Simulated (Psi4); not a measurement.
# BHOF2 (difluorohydroxyborane) at r2SCAN/def2-SVPD

What is the vertical ionisation energy of BHOF2 (difluorohydroxyborane) at r2SCAN/def2-SVPD? Input form: a QCSchema input.

The results are computed with Psi4 1.11.

1 further run of the same task is left out (it didn't finish).

**1. Starting point**

BHOF2: 5 atoms, total charge 0, spin state singlet. SMILES: `OB(F)F`. The shape is that of a PBE0-D4/def2-TZVP optimisation.

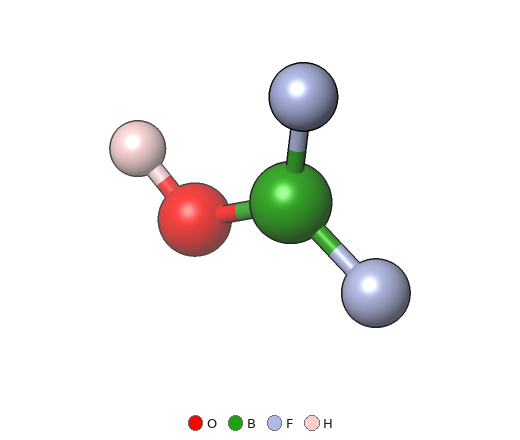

The structure, seen from a chosen angle (oxygen red, boron green, fluorine light blue, hydrogen pink).

**2. The energy at r2SCAN/def2-SVPD**

job.json reads:

```json
{
  "schema_name": "qcschema_input",
  "schema_version": 1,
  "molecule": {
    "schema_name": "qcschema_molecule",
    "schema_version": 2,
    "symbols": ["O", "B", "F", "F", "H"],
    "geometry": [0.07300012, 1.89114342, 0.32939816, 0.19985743, -0.64715561, 0.25928932, 1.38144649, -1.86493292, 2.08002155, -0.83059132, -1.9878596, -1.59366273, -0.82371272, 2.60880471, -1.0750274],
    "molecular_charge": 0,
    "molecular_multiplicity": 1,
    "fix_symmetry": "c1",
    "fix_com": true,
    "fix_orientation": true
  },
  "driver": "energy",
  "model": {
    "method": "r2scan",
    "basis": "def2-SVPD"
  },
  "keywords": {
    "puream": true,
    "e_convergence": 1e-09,
    "d_convergence": 1e-08,
    "scf_type": "pk",
    "dft_radial_points": 99,
    "dft_spherical_points": 590,
    "scf_properties": ["LOWDIN_CHARGES", "WIBERG_LOWDIN_INDICES", "MAYER_INDICES"]
  }
}
```

Run with:

```bash
psi4 --qcschema job.json -n 1 --memory 2200MB
```

stdout:

```text
[...]
  Running in c1 symmetry.
[...]
  Nuclear repulsion =  112.725598750141998
[...]
  Multiplicity = 1
[...]
  Nalpha       = 16
  Nbeta        = 16
[...]
    Number of basis functions: 97
[...]
   @RKS iter   1:  -299.97376736563535   -2.63747e-01   8.19460e-03 ADIIS/DIIS
[...]
   @RKS iter  11:  -300.19274947649637   -1.70530e-12   3.17495e-09 DIIS
[...]
    Orbital Energies [Eh]
    ---------------------
    Doubly Occupied:
       1A    -24.524884     2A    -24.519501     3A    -19.013744
       4A     -6.776993     5A     -1.190729     6A     -1.161814
       7A     -1.015890     8A     -0.573714     9A     -0.534112
      10A     -0.503794    11A     -0.467809    12A     -0.430665
      13A     -0.408411    14A     -0.393809    15A     -0.364096
      16A     -0.349294
[...]
  @RKS Final Energy:  -300.19274947649637
   => Energetics <=
    Nuclear Repulsion Energy =            112.7255987501419980
    One-Electron Energy =                -639.4812200619471696
    Two-Electron Energy =                 260.4391123132233474
    DFT Exchange-Correlation Energy =     -33.8762404779145712
    Empirical Dispersion Energy =           0.0000000000000000
    VV10 Nonlocal Energy =                  0.0000000000000000
    Total Energy =                       -300.1927494764963740
[...]
 Multipole Moments:
 ------------------------------------------------------------------------------------
     Multipole            Electronic (a.u.)      Nuclear  (a.u.)        Total (a.u.)
 ------------------------------------------------------------------------------------
 L = 1.  Multiply by 2.5417464519 to convert [e a0] to [Debye]
 Dipole X            :         -6.0486461            5.7172719           -0.3313742
 Dipole Y            :         20.6762956          -20.1729587            0.5033370
 Dipole Z            :         -7.7265463            7.2338339           -0.4927124
 Magnitude           :                                                    0.7784102
[...]
```

The result, in JSON:

```text
{
 "driver": "energy",
 "model": {
  "method": "r2scan",
  "basis": "def2-SVPD"
 },
 "success": true,
 "return_result": -300.1927494764964,
 "properties": {
  "calcinfo_nbasis": 97,
  "calcinfo_nmo": 97,
  "calcinfo_nalpha": 16,
  "calcinfo_nbeta": 16,
  "calcinfo_natom": 5,
  "nuclear_repulsion_energy": 112.725598750142,
  "return_energy": -300.1927494764964,
  "scf_one_electron_energy": -639.4812200619472,
  "scf_two_electron_energy": 260.43911231322335,
  "scf_xc_energy": -33.87624047791457,
  "scf_dipole_moment": [-0.33137415102884393, 0.5033369532959497, -0.49271240537111005],
  "scf_total_energy": -300.1927494764964,
  "scf_iterations": 11
 }
}
```

It took 41 s on 1 thread of Intel Xeon Platinum 8259CL at 2.50GHz (Skylake/Cascade Lake), shared host; peak memory 1 GiB.

**3. The doublet cation: energy and forces at U-r2SCAN/def2-SVPD**

input.json reads:

```json
{
 "schema_name": "qcschema_input",
 "schema_version": 1,
 "molecule": {
  "schema_name": "qcschema_molecule",
  "schema_version": 2,
  "symbols": ["O", "B", "F", "F", "H"],
  "geometry": [0.07300012, 1.89114342, 0.32939816, 0.19985743, -0.64715561, 0.25928932, 1.38144649, -1.86493292, 2.08002155, -0.83059132, -1.9878596, -1.59366273, -0.82371272, 2.60880471, -1.0750274],
  "molecular_charge": 1,
  "molecular_multiplicity": 2,
  "fix_symmetry": "c1"
 },
 "driver": "gradient",
 "model": {
  "method": "r2scan",
  "basis": "def2-SVPD"
 },
 "keywords": {
  "reference": "uks",
  "puream": true,
  "e_convergence": 1e-09,
  "d_convergence": 1e-08,
  "scf_type": "pk",
  "dft_radial_points": 99,
  "dft_spherical_points": 590,
  "maxiter": 100,
  "scf_properties": ["MULLIKEN_CHARGES", "QUADRUPOLE", "DIPOLE"]
 }
}
```

Run with:

```bash
psi4 --qcschema input.json -n 1 --memory 2200MB
```

stdout:

```text
[...]
  Running in c1 symmetry.
[...]
  Nuclear repulsion =  112.725598750141998
[...]
  Multiplicity = 2
[...]
  Nalpha       = 16
  Nbeta        = 15
[...]
    Number of basis functions: 97
[...]
   @UKS iter   1:  -299.50709271683525    2.02927e-01   6.62141e-03 DIIS/ADIIS
[...]
   @UKS iter  20:  -299.69014932016557   -2.16005e-12   1.58004e-09 DIIS
[...]
   @S^2 Observed:                7.572796790E-01
[...]
    Orbital Energies [Eh]
    ---------------------
    Alpha Occupied:
       1A    -24.822646     2A    -24.820887     3A    -19.451466
       4A     -7.096088     5A     -1.485193     6A     -1.453280
       7A     -1.426108     8A     -0.942242     9A     -0.824422
      10A     -0.814566    11A     -0.803488    12A     -0.752270
      13A     -0.731225    14A     -0.705547    15A     -0.693539
      16A     -0.669426
    Alpha Virtual:
      17A     -0.273946    18A     -0.239312    19A     -0.168317
      20A     -0.084757    21A     -0.081818    22A     -0.059906
      23A     -0.052483    24A     -0.026180    25A     -0.013171
[...]
  @UKS Final Energy:  -299.69014932016557
   => Energetics <=
    Nuclear Repulsion Energy =            112.7255987501419980
    One-Electron Energy =                -629.2035080614301705
    Two-Electron Energy =                 250.2601106546729852
    DFT Exchange-Correlation Energy =     -33.4723506635503867
    Empirical Dispersion Energy =           0.0000000000000000
    VV10 Nonlocal Energy =                  0.0000000000000000
    Total Energy =                       -299.6901493201655740
[...]
 Multipole Moments:
 ------------------------------------------------------------------------------------
     Multipole            Electronic (a.u.)      Nuclear  (a.u.)        Total (a.u.)
 ------------------------------------------------------------------------------------
 L = 1.  Multiply by 2.5417464519 to convert [e a0] to [Debye]
 Dipole X            :          0.1211682           -0.5864318           -0.4652636
 Dipole Y            :         -1.1744651            2.8269837            1.6525187
 Dipole Z            :          0.1249597           -0.6583888           -0.5334290
 Magnitude           :                                                    1.7977305
 L = 2.  Multiply by 1.3450342976 to convert [e a0^2] to [Debye ang]
 Quadrupole XX       :        -35.8937571           23.2946089          -12.5991483
 Quadrupole XY       :          4.6993868           -6.4656360           -1.7662492
[...]
  Mulliken Charges: (a.u.)
   Center  Symbol    Alpha    Beta     Spin     Total
       1     O     4.39868  3.60644  0.79223 -0.00512
       2     B     1.89188  1.97882 -0.08694  1.12930
       3     F     4.68271  4.51258  0.17013 -0.19529
       4     F     4.68728  4.53955  0.14773 -0.22683
       5     H     0.33945  0.36261 -0.02316  0.29794
   Total alpha = 16.00000, Total beta = 15.00000, Total charge =  1.00000
[...]
  -Total Gradient:
     Atom            X                  Y                   Z
    ------   -----------------  -----------------  -----------------
       1       -0.018581116045    -0.043589830626    -0.013640746977
       2       -0.002768064278     0.099884655526    -0.003745443609
       3        0.003914872485    -0.015071691402     0.000658898100
       4       -0.005459270480    -0.019198443249    -0.003312338749
       5        0.022924793583    -0.021908199761     0.020106750944
[...]
```

The result, in JSON:

```text
{
 "driver": "gradient",
 "model": {
  "method": "r2scan",
  "basis": "def2-SVPD"
 },
 "success": true,
 "return_result": [-0.018581116044665363, -0.04358983062642921, -0.013640746976997242, -0.0027680642780918297, 0.0998846555258226, -0.003745443608583497, 0.003914872485410975, -0.015071691402219978, 0.0006588981001168781, -0.005459270480286715, -0.019198443249411973, -0.0033123387485423095, 0.02292479358279359, -0.021908199760501207, 0.020106750944367424],
 "properties": {
  "calcinfo_nbasis": 97,
  "calcinfo_nmo": 97,
  "calcinfo_nalpha": 16,
  "calcinfo_nbeta": 15,
  "calcinfo_natom": 5,
  "nuclear_repulsion_energy": 112.725598750142,
  "return_energy": -299.6901493201656,
  "return_gradient": [-0.018581116044665363, -0.04358983062642921, -0.013640746976997242, -0.0027680642780918297, 0.0998846555258226, -0.003745443608583497, 0.003914872485410975, -0.015071691402219978, 0.0006588981001168781, -0.005459270480286715, -0.019198443249411973, -0.0033123387485423095, 0.02292479358279359, -0.021908199760501207, 0.020106750944367424],
  "scf_one_electron_energy": -629.2035080614302,
  "scf_two_electron_energy": 250.26011065467299,
  "scf_xc_energy": -33.47235066355039,
  "scf_dipole_moment": [-0.46526359144979934, 1.6525186951814, -0.5334290238843566],
  "scf_total_energy": -299.6901493201656,
  "scf_total_gradient": [-0.018581116044665363, -0.04358983062642921, -0.013640746976997242, -0.0027680642780918297, 0.0998846555258226, -0.003745443608583497, 0.003914872485410975, -0.015071691402219978, 0.0006588981001168781, -0.005459270480286715, -0.019198443249411973, -0.0033123387485423095, 0.02292479358279359, -0.021908199760501207, 0.020106750944367424],
  "scf_iterations": 20
 }
}
```

Run time: 1.8 min. Hardware: 1 thread of Intel Xeon Platinum 8259CL at 2.50GHz (Skylake/Cascade Lake), shared host; peak memory 1 GiB.

**4. What came out**

At r2SCAN/def2-SVPD:

| quantity | value |
| --- | --- |
| singlet BHOF2: total energy | -300.19275 Eh |
| singlet BHOF2: dipole moment | 1.98 D |
| singlet BHOF2: HOMO energy | -9.50 eV |
| singlet BHOF2: LUMO energy | -0.11 eV |
| singlet BHOF2: HOMO–LUMO gap | 9.39 eV |
| doublet cation: total energy | -299.69015 Eh |
| doublet cation: HOMO energy (highest over α and β) | -17.93 eV |
| doublet cation: LUMO energy (lowest over α and β) | -17.61 eV |
| doublet cation: ⟨S²⟩ | 0.757 |
| doublet cation: largest force on an atom | 5.142 eV/Å |
| vertical ionisation energy (to the doublet cation) | 13.676 eV |

The vertical ionisation energy comes to 13.68 eV (1320 kJ/mol). The negative HOMO energy of the first species, 9.50 eV, lies 4.17 eV below that difference. Mulliken charges (doublet cation) run from -0.23 on F4 to +1.13 on B2; in a basis this large or diffuse they mean little.
